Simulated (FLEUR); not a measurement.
# Fe: parallel and opposed starts

Aim: find out whether Fe carries moments, and which collinear order costs least.

Program: FLEUR MaX-R8.1. Level of theory: LDA (VWN); all-electron FLAPW, Dirac cores, scalar-relativistic bands. Results are calculated unless marked as measured.

The database entry behind the starting cell differs from later determinations by our own check (an axis about 0.7 % long against later determinations), so it need not match the best structure at ambient conditions.

### 1. Starting point

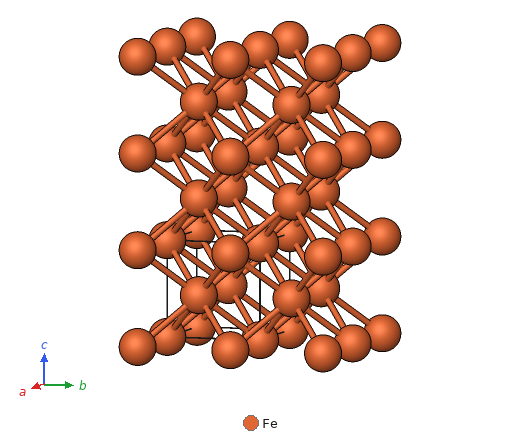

Start, viewed slightly off an axis; iron orange. 2×2×3 cells are drawn. This picture shows the conventional cell, with its axes. Some periodic images of atoms are drawn too.

Structure file:

```
Fe
1.0
    -1.44300    1.44300    1.44300
     1.44300   -1.44300    1.44300
     1.44300    1.44300   -1.44300
Fe
1
Direct
  0.00000 0.00000 0.00000
```

### 2. Start 1: ferro +

The parallel start is the test of whether parallel moments hold.

inpgen writes inp.xml from crystal.txt; cutoffs, mixing, functional, smearing and local orbitals are then set in the file. The k list default-1 (kpts.xml, not shown) is a Γ-centred 18×18×18 mesh; where the ranks do not divide the number of points, some are split in two of half the weight.

File inp.xml:

```
<?xml version="1.0" encoding="UTF-8" standalone="no"?>
<fleurInput fleurInputVersion="0.39">
   <comment>
      Fe
   </comment>
   <calculationSetup>
      <cutoffs Kmax="3.6" Gmax="10.8" GmaxXC="10.8" numbands="0"/>
      <scfLoop itmax="90" minDistance="0.00002" maxIterBroyd="15" imix="Anderson" alpha="0.05" precondParam="0.0" spinf="2.0" sdNocoIR="T"/>
      <coreElectrons ctail="T" frcor="F" kcrel="1" coretail_lmax="0"/>
      <xcFunctional name="vwn" relativisticCorrections="F"/>
      <magnetism jspins="2"/>
      <soc l_soc="F" theta="0.0" phi="0.0" spav="F"/>
      <expertModes spex="0" secvar="F"/>
      <geometryOptimization l_f="F" forcealpha="1.0" forcemix="BFGS" epsdisp="0.00001" epsforce="0.00001"/>
      <ldaU l_linMix="F" mixParam="0.05" spinf="1.0"/>
   </calculationSetup>
   <cell>
      <bzIntegration valenceElectrons="16.0" mode="hist" fermiSmearingEnergy="0.00183747">
         <kPointListSelection listName="default-1"/>
         <xi:include xmlns:xi="http://www.w3.org/2001/XInclude" href="kpts.xml"> </xi:include>
      </bzIntegration>
      <xi:include xmlns:xi="http://www.w3.org/2001/XInclude" href="sym.xml"> </xi:include>
      <bulkLattice scale="1.0">
         <bravaisMatrix>
            <row-1>   -2.7268747977977998     2.7268747977977998     2.7268747977977998</row-1>
            <row-2>    2.7268747977977998    -2.7268747977977998     2.7268747977977998</row-2>
            <row-3>    2.7268747977977998     2.7268747977977998    -2.7268747977977998</row-3>
         </bravaisMatrix>
      </bulkLattice>
   </cell>
   <atomSpecies>
      <species name="Iron (Fe) 2.800" element="Fe" atomicNumber="26">
         <mtSphere radius="2.3" gridPoints="761" logIncrement="0.016"/>
         <atomicCutoffs lmax="8" lnonsphr="6"/>
         <electronConfig flipSpins="F">
            <coreConfig>(1s1/2) (2s1/2) (2p1/2) (2p3/2)</coreConfig>
            <valenceConfig>(3s1/2) (3p1/2) (3p3/2) (4s1/2) (3d3/2) (3d5/2)</valenceConfig>
            <stateOccupation state="(3d3/2)" spinUp="1.4" spinDown="1.0"/>
            <stateOccupation state="(3d5/2)" spinUp="3.0" spinDown="0.6"/>
         </electronConfig>
         <energyParameters s="4" p="4" d="3" f="4"/>
         <lo type="SCLO" l="0" n="3" eDeriv="0"/>
         <lo type="SCLO" l="1" n="3" eDeriv="0"/>
      </species>
   </atomSpecies>
   <atomGroups>
      <atomGroup species="Iron (Fe) 2.800">
         <relPos label="                   1">.0000000000 .0000000000 .0000000000</relPos>
         <force calculate="T" relaxXYZ="TTT"/>
      </atomGroup>
   </atomGroups>
   <output dos="F" band="F" slice="F">
      <bandDOS minEnergy="-.5*Htr" maxEnergy="0.5*Htr" sigma="0.015" storeEVData="T"/>
      <plotting iplot="0" polar="F">
         <plot TwoD="T" vec1="  1.0  0.0  0.0" vec2="  0.0  1.0  0.0" vec3="  0.0  0.0  1.0" zero="  0.0  0.0  0.0" file="plot"/>
      </plotting>
      <moessbauerParams electricFieldGradient="F" isomerShift="T" coreHyperfine="T" valenceHyperfine="T"/>
   </output>
</fleurInput>
```

File crystal.txt:

```
Fe
&input film=F cartesian=F /
-1.44300000000  1.44300000000  1.44300000000
1.44300000000  -1.44300000000  1.44300000000
1.44300000000  1.44300000000  -1.44300000000
1.8897261246
1.0 1.0 1.0

1
26 0.00000000000  0.00000000000  0.00000000000 : 2.800

&kpt div1=18 div2=18 div3=18 gamma=T /
```

On the command line:

```console
> OMP_NUM_THREADS=1 inpgen -f crystal.txt > inpgen.log  # inp.xml is then edited as shown
> OMP_NUM_THREADS=1 mpirun -n 4 fleur_MPI > fleur.log
```

Output:

```text
Welcome to FLEUR        (www.flapw.de)
      MaX-Release 8.1          (www.max-centre.eu)

 ========== k-point set info ==========
 Selected k-point list: default-1
 k-point list type: mesh
 0 x 0 x 0
 Number of k points: 196

 ------------Calculation Setup---------------------------
 Number of MPI-tasks      :            4
 Number of PE/node        :            4
 Number of OMP-threads    :            1
 k-points in parallel     :            4
 pe's per k-point         :            1
 No of k-point loops      :           49
 Eigenvalue solver        :       lapack
 Number of basis functions:           76
 Approximate size of matrices (H+S) per k-point:         0.000 GB
 --------------------------------------------------------
 [... lines of the core solver left out ...]
 Iteration:     1   Distance:      12.02813369 me/bohr^3
 [... lines of the core solver left out ...]
 Iteration:     2   Distance:      11.06012289 me/bohr^3
 [... lines of the core solver left out ...]
 Iteration:     3   Distance:       6.62817864 me/bohr^3
 [... lines of the core solver left out ...]
 Iteration:     4   Distance:       2.62794877 me/bohr^3
 [... lines of the core solver left out ...]
 Iteration:     5   Distance:       1.97954224 me/bohr^3
 [... lines of the core solver left out ...]
 Iteration:     6   Distance:       1.17972218 me/bohr^3
 [... lines of the core solver left out ...]
 Iteration:     7   Distance:       0.68881901 me/bohr^3
 [... lines of the core solver left out ...]
 Iteration:     8   Distance:       0.21203922 me/bohr^3
 [... lines of the core solver left out ...]
 Iteration:     9   Distance:       0.58714935 me/bohr^3
 [... lines of the core solver left out ...]
 Iteration:    10   Distance:       0.07094237 me/bohr^3
 [... lines of the core solver left out ...]
 Iteration:    11   Distance:       0.10126778 me/bohr^3
 [... lines of the core solver left out ...]
 Iteration:    12   Distance:       0.00091710 me/bohr^3
 [... lines of the core solver left out ...]
 Iteration:    13   Distance:       0.00631735 me/bohr^3
 [... lines of the core solver left out ...]
[... rest left out ...]

--- out.xml (last complete iteration) ---
<iteration numberForCurrentRun="   19" overallNumber="   19">
         <energyParameters units="Htr">
            <atomicEP atomType="1" spin="1" branch="4s" branchLowest="-2.88" branchHighest="1.83" value="0.1870283798"/>
            <atomicEP atomType="1" spin="1" branch="4p" branchLowest="-1.63" branchHighest="2.40" value="0.3210753134"/>
            <atomicEP atomType="1" spin="1" branch="3d" branchLowest="-9.99" branchHighest="0.38" value="0.2471207882"/>
            <atomicEP atomType="1" spin="1" branch="4f" branchLowest="-9.99" branchHighest="3.47" value="0.6351780636"/>
            <loAtomicEP atomType="1" spin="1" branch="3s" branchLowest="-29.48" branchHighest="-2.88" value="-2.8830314485"/>
            <loAtomicEP atomType="1" spin="1" branch="3p" branchLowest="-25.06" branchHighest="-1.63" value="-1.6497197809"/>
            <atomicEP atomType="1" spin="2" branch="4s" branchLowest="-2.78" branchHighest="1.89" value="0.1949179733"/>
            <atomicEP atomType="1" spin="2" branch="4p" branchLowest="-1.54" branchHighest="2.46" value="0.3255745332"/>
            <atomicEP atomType="1" spin="2" branch="3d" branchLowest="-9.99" branchHighest="0.47" value="0.3129937206"/>
            <atomicEP atomType="1" spin="2" branch="4f" branchLowest="-9.99" branchHighest="3.53" value="0.6369488619"/>
            <loAtomicEP atomType="1" spin="2" branch="3s" branchLowest="-29.43" branchHighest="-2.78" value="-2.7896580326"/>
            <loAtomicEP atomType="1" spin="2" branch="3p" branchLowest="-25.03" branchHighest="-1.54" value="-1.5594097054"/>
         </energyParameters>
         <bandgap value="0.0046922329" units="eV"/>
         <sumValenceSingleParticleEnergies value="-13.3522794228" units="Htr"/>
         <FermiEnergy value="0.3202060957" units="Htr"/>
         <valenceDensity>
            <mtCharges spin="1">
               <mtCharge atomType="1" total="8.5711184" s="1.1907876" p="3.1671871" d="4.1950539" f="0.0136904"/>
            </mtCharges>
            <mtCharges spin="2">
               <mtCharge atomType="1" total="6.3076704" s="1.1973220" p="3.1946096" d="1.9036137" f="0.0097004"/>
            </mtCharges>
            <spinDependentCharge spin="1" total="9.1154373" interstitial="0.5443190" mtSpheres="8.5711184"/>
            <spinDependentCharge spin="2" total="6.8845627" interstitial="0.5768923" mtSpheres="6.3076704"/>
            <totalCharge value="16.0000000000"/>
         </valenceDensity>
         <allElectronCharges>
            <spinDependentCharge spin="1" total="14.1154418" interstitial="0.5443190" mtSpheres="13.5711228"/>
            <spinDependentCharge spin="2" total="11.8845582" interstitial="0.5768923" mtSpheres="11.3076659"/>
            <totalCharge value="26.0000000001"/>
         </allElectronCharges>
         <magneticMomentsInMTSpheres units="muBohr">
            <globalMagMoment atomType="1" vec="0.00000   0.00000   2.26346"/>
            <localMagMoment atomType="1" vec="0.00000   0.00000   2.26346"/>
         </magneticMomentsInMTSpheres>
         <moessbauerParams unitsHFF="kG" unitsIS="e/bohr^3" unitsEFG="Htr/bohr^2">
            <coreHyperfineField atomType="1" hffTotal="-544.72700" isTotal="14874.89832">
               <shell n="1" l="0" hff="-19.05646" isomerShift="13593.32739"/>
               <shell n="2" l="0" hff="-527.38540" isomerShift="1274.58097"/>
               <shell n="2" l="1" hff="1.71485" isomerShift="6.98997"/>
            </coreHyperfineField>
            <isomerShift atomType="1" nucleusRadius="0.0000903" averageDensity="15067.64798"/>
         </moessbauerParams>
         <totalEnergy value="    -1270.5866503735" units="Htr">
            <sumOfEigenvalues value="     -734.5312432748">
               <coreElectrons value="-721.1789638520"/>
               <valenceElectrons value="-13.3522794228"/>
            </sumOfEigenvalues>
            <densityCoulombPotentialIntegral value="-1950.7164954349"/>
            <densityEffectivePotentialIntegral value="-2021.7467382409"/>
            <chargeDenXCDenIntegral value="-53.6624852961"/>
            <FockExchangeEnergyValence value="0.0000000000"/>
            <FockExchangeEnergyCore value="0.0000000000"/>
            <atomTypeDependentContributions atomType="1">
               <electronNucleiInteractionDifferentMTs value="1518.2938109023"/>
               <MadelungTerm value="-10.4876014237"/>
            </atomTypeDependentContributions>
            <tkbTimesEntropy value="0.0003260185"/>
            <freeEnergy value="-1270.5869763920"/>
            <extrapolationTo0K value="-1270.5868133827"/>
         </totalEnergy>
         <densityConvergence units="me/bohr^3">
            <chargeDensity spin="1" distance="0.0000016438"/>
            <chargeDensity spin="2" distance="0.0000009931"/>
            <overallChargeDensity distance="0.0000021861"/>
            <spinDensity distance="0.0000016117"/>
         </densityConvergence>
      </iteration>
```

Wall time 11 s (4 MPI ranks of Arm Neoverse N1, shared host); peak memory 0.16 GiB.

Spin moment in the muffin-tin sphere by atom:

```csv
atom,spin moment in the muffin-tin sphere (μB)
Fe1,2.26
```

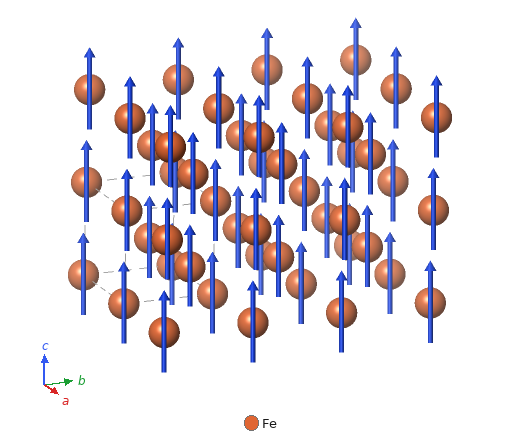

Spin moment in the muffin-tin sphere as arrows, the longest 2.26 μB. Up and down stand for the sign. Arrows give size and sign along the axis of quantisation, drawn up and down the page. 2×3×2 conventional cells are drawn. Some periodic images of atoms are drawn too.

This step gave:

```
free energy                                                       : -34574.4330 eV
program's band gap on this mesh (in a metal only a level spacing) : 0.004692 eV
net moment                                                        : 2.231 μB
final state                                                       : ferromagnetic
```

After 19 cycles the largest moment stands at 2.26 μB.

### 3. Order 2, typed as antiferro q=(0,0,1/2) +-

An opposed order shows whether neighbours prefer unlike signs.

The cell is doubled to 2 atoms to hold this order. The mesh is halved along the doubled vector, so that both cells sample the same points. The k list default-1 (kpts.xml, not shown) is a Γ-centred 18×18×9 mesh.

Edit inp.xml of step 2 so:

```diff
@@ -17,3 +17,3 @@
    <cell>
-      <bzIntegration valenceElectrons="16.0" mode="hist" fermiSmearingEnergy="0.00183747">
+      <bzIntegration valenceElectrons="32.0" mode="hist" fermiSmearingEnergy="0.00183747">
          <kPointListSelection listName="default-1"/>
@@ -26,3 +26,3 @@
             <row-2>    2.7268747977977998    -2.7268747977977998     2.7268747977977998</row-2>
-            <row-3>    2.7268747977977998     2.7268747977977998    -2.7268747977977998</row-3>
+            <row-3>    5.4537495955955997     5.4537495955955997    -5.4537495955955997</row-3>
          </bravaisMatrix>
@@ -44,2 +44,15 @@
       </species>
+      <species name="Iron (Fe) -2.800" element="Fe" atomicNumber="26">
+         <mtSphere radius="2.3" gridPoints="761" logIncrement="0.016"/>
+         <atomicCutoffs lmax="8" lnonsphr="6"/>
+         <electronConfig flipSpins="F">
+            <coreConfig>(1s1/2) (2s1/2) (2p1/2) (2p3/2)</coreConfig>
+            <valenceConfig>(3s1/2) (3p1/2) (3p3/2) (4s1/2) (3d3/2) (3d5/2)</valenceConfig>
+            <stateOccupation state="(3d3/2)" spinUp="1.0" spinDown="1.4"/>
+            <stateOccupation state="(3d5/2)" spinUp="0.6" spinDown="3.0"/>
+         </electronConfig>
+         <energyParameters s="4" p="4" d="3" f="4"/>
+         <lo type="SCLO" l="0" n="3" eDeriv="0"/>
+         <lo type="SCLO" l="1" n="3" eDeriv="0"/>
+      </species>
    </atomSpecies>
@@ -48,2 +61,6 @@
          <relPos label="                   1">.0000000000 .0000000000 .0000000000</relPos>
+         <force calculate="T" relaxXYZ="TTT"/>
+      </atomGroup>
+      <atomGroup species="Iron (Fe) -2.800">
+         <relPos label="                   2">.0000000000 .0000000000 1.000/2.000</relPos>
          <force calculate="T" relaxXYZ="TTT"/>
```

File crystal.txt:

```
Fe
&input film=F cartesian=F /
-1.44300000000  1.44300000000  1.44300000000
1.44300000000  -1.44300000000  1.44300000000
2.88600000000  2.88600000000  -2.88600000000
1.8897261246
1.0 1.0 1.0

2
26 0.00000000000  0.00000000000  0.00000000000 : 2.800
26 0.00000000000  0.00000000000  0.50000000000 : -2.800

&kpt div1=18 div2=18 div3=9 gamma=T /
```

Output:

```text
[banner, memory and clock lines left out]
Welcome to FLEUR        (www.flapw.de)
      MaX-Release 8.1          (www.max-centre.eu)

 ========== k-point set info ==========
 Selected k-point list: default-1
 k-point list type: mesh
 0 x 0 x 0
 Number of k points: 776

 ------------Calculation Setup---------------------------
 Number of PE/node        :            4
 Number of OMP-threads    :            1
 k-points in parallel     :            4
 pe's per k-point         :            1
 No of k-point loops      :          194
 Eigenvalue solver        :       lapack
 Number of basis functions:          148
 Approximate size of matrices (H+S) per k-point:         0.000 GB
 [... lines of the core solver left out ...]
 Iteration:     1   Distance:      15.27382297 me/bohr^3
 [... lines of the core solver left out ...]
 Iteration:     2   Distance:      14.35372637 me/bohr^3
 [... lines of the core solver left out ...]
 Iteration:     3   Distance:       9.29593307 me/bohr^3
 [... lines of the core solver left out ...]
 Iteration:     4   Distance:       7.98056337 me/bohr^3
 [... lines of the core solver left out ...]
 Iteration:     5   Distance:       5.50000970 me/bohr^3
 [... lines of the core solver left out ...]
 Iteration:     6   Distance:       5.99646269 me/bohr^3
 [... lines of the core solver left out ...]
 Iteration:     7   Distance:       3.25644716 me/bohr^3
 [... lines of the core solver left out ...]
[... rest left out ...]

--- out.xml (last complete iteration) ---
<iteration numberForCurrentRun="   24" overallNumber="   24">
         [... left out ...]
         <bandgap value="0.0020608030" units="eV"/>
         <sumValenceSingleParticleEnergies value="-26.7734728158" units="Htr"/>
         <FermiEnergy value="0.3308017066" units="Htr"/>
         <valenceDensity>
            <mtCharges spin="1">
               <mtCharge atomType="1" total="8.4582670" s="1.2023427" p="3.1980546" d="4.0424064" f="0.0120927"/>
               <mtCharge atomType="2" total="6.4170151" s="1.1900163" p="3.1749464" d="2.0363210" f="0.0121874"/>
            </mtCharges>
            <mtCharges spin="2">
               <mtCharge atomType="1" total="6.4170151" s="1.1900163" p="3.1749464" d="2.0363210" f="0.0121874"/>
               <mtCharge atomType="2" total="8.4582670" s="1.2023427" p="3.1980546" d="4.0424064" f="0.0120927"/>
            </mtCharges>
            <spinDependentCharge spin="1" total="16.0000000" interstitial="1.1247179" mtSpheres="14.8752821"/>
            <spinDependentCharge spin="2" total="16.0000000" interstitial="1.1247179" mtSpheres="14.8752821"/>
            <totalCharge value="32.0000000000"/>
         </valenceDensity>
         [... left out ...]
         <magneticMomentsInMTSpheres units="muBohr">
            <globalMagMoment atomType="1" vec="0.00000   0.00000   2.04126"/>
            <localMagMoment atomType="1" vec="0.00000   0.00000   2.04126"/>
            <globalMagMoment atomType="2" vec="0.00000   0.00000  -2.04126"/>
            <localMagMoment atomType="2" vec="0.00000   0.00000  -2.04126"/>
         </magneticMomentsInMTSpheres>
         [... left out ...]
         <totalEnergy value="    -2541.1576658581" units="Htr">
            <sumOfEigenvalues value="    -1469.2431123418">
               <coreElectrons value="-1442.4696395260"/>
               <valenceElectrons value="-26.7734728158"/>
            </sumOfEigenvalues>
            <densityCoulombPotentialIntegral value="-3901.6229861919"/>
            <densityEffectivePotentialIntegral value="-4043.6365972301"/>
            <chargeDenXCDenIntegral value="-107.2902301871"/>
            <FockExchangeEnergyValence value="0.0000000000"/>
            <FockExchangeEnergyCore value="0.0000000000"/>
         [... left out ...]
            <tkbTimesEntropy value="0.0011184501"/>
            <freeEnergy value="-2541.1587843082"/>
            <extrapolationTo0K value="-2541.1582250831"/>
         </totalEnergy>
         <densityConvergence units="me/bohr^3">
            <chargeDensity spin="1" distance="0.0000053032"/>
            <chargeDensity spin="2" distance="0.0000053032"/>
            <overallChargeDensity distance="0.0000085304"/>
            <spinDensity distance="0.0000063030"/>
         </densityConvergence>
      </iteration>
```

The job ended after 2.9 min (4 MPI ranks; peak memory 0.27 GiB).

Spin moment in the muffin-tin sphere by atom:

```csv
atom,spin moment in the muffin-tin sphere (μB)
Fe1,2.04
Fe2,-2.04
```

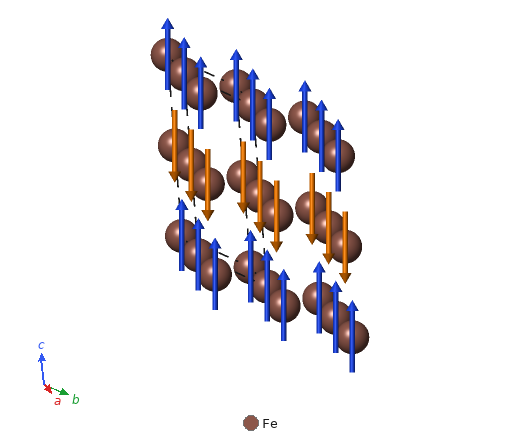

Spin moment in the muffin-tin sphere as arrows, the longest 2.04 μB. Up and down stand for the sign. Arrows give size and sign along the axis of quantisation, drawn up and down the page. The two directions have two colours. 2×2×1 cells are drawn. Some periodic images of atoms are drawn too.

Read from the output:

```
free energy                                                       : -69148.4532 eV
program's band gap on this mesh (in a metal only a level spacing) : 0.002061 eV
net moment                                                        : 0 μB
final state                                                       : antiferromagnetic
```

It lies 206 meV a seeded atom over the first start, and its largest moment is 2.04 μB against 2.26 μB.

(Part 1 of 2 ends here.)

[Logs and program files are shortened in this print: banners, set-up blocks, solver, clock and traceback lines can be left out without a mark of their own.]

[Logs are printed without paths, hosts, clocks, repeated set-up lines and the standing remarks that a program may print on its own settings, such as how far it seeks lower states.]

[Hosts, paths, dates, database ids (printed as entryN), source tags and the programs' standing remarks are cut or masked in the printed files.]

[Where a cell is said to come from a database of computed structures, the database is the Materials Project.]
